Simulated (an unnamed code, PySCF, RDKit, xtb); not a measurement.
# SiNHBr: from the formula to a structure

Task: start from the formula SiNHBr (odd number of electrons), draw up candidate structures, narrow them down in stages, and characterise the one that lies lowest at 298.15 K.

Plan: many cheap relaxations first (GFN2-xTB), then density-functional screening, relaxation at B3LYP/6-31G*, vibrations and a final energy. The numbers are computed, not measured.

6 further runs of the same task are left out: 6 set aside as unsound or not needed.

## (1) Candidates

All bonding patterns within simple valence rules are listed by program: one Lewis structure each, at most two rings and one unusual centre or charged pair. O–O, O–halogen and N–halogen bonds and N–N–N chains are not drawn. That gives 2 candidates.

```csv
label,SMILES,spin
c408,[N]=[SiH]Br,doublet
c581,N=[Si]Br,doublet
```

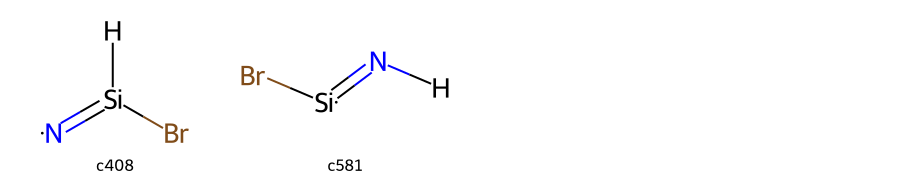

Structural formulas of the candidates.

Candidates are built by distance geometry, with a force field where one applies, in up to four conformers (letters a to d). 9 starts with atoms placed at random are added, to find patterns that the rules miss.

Q: Predict the outcome of this search (final energies at CCSD(T)/def2-SVP + MP2/def2-TZVPP - MP2/def2-SVP).

| quantity | value |
| --- | --- |
| lowest structure found | N=[Si]Br, doublet, Cs |
| next finalist | [N]=[SiH]Br, doublet, 29.7 kcal/mol higher in G |
| share at equilibrium, among the finalists | 100.0 % |
| harmonic wavenumbers, lowest and highest (B3LYP/6-31G*) | 195 and 3608 cm⁻¹ |
| rotational constants, same geometry | 1.03, 0.08565, 0.07908 cm⁻¹ |
| dipole moment (PBE0/def2-TZVPD) | 1.63 D |
| HOMO energy (highest over α and β) (PBE0/def2-TZVPD) | -7.30 eV |
| LUMO energy (lowest over α and β) (PBE0/def2-TZVPD) | -4.08 eV |
| lowest excitation (TD-PBE0/def2-SVPD) | 1.79 eV (f = 0.002) |
| strongest of the states computed, same level | 2.55 eV (f = 0.028) |
| vertical ionisation energy (to the singlet cation) | 9.46 eV |
| vertical electron affinity | 2.26 eV |
| vertical quartet less doublet | +3.30 eV |

The search ends on `N=[Si]Br`. The margin of 29.7 kcal/mol over the next finalist is beyond the usual error of the last level; it says nothing of structures that weren't ranked. GFN2-xTB, HF/STO-3G, r2SCAN-D4/def2-SVP, B3LYP/6-31G*, HF/def2-SVP and MP2/def2-SVP already put its bonding pattern lowest among the structures in one piece. The stability test raises a flag; for an open shell a flag towards a general spinor solution can be the free rotation of the spin. Lowest found is not proven lowest: the search is finite, and each finalist counts with one conformer.
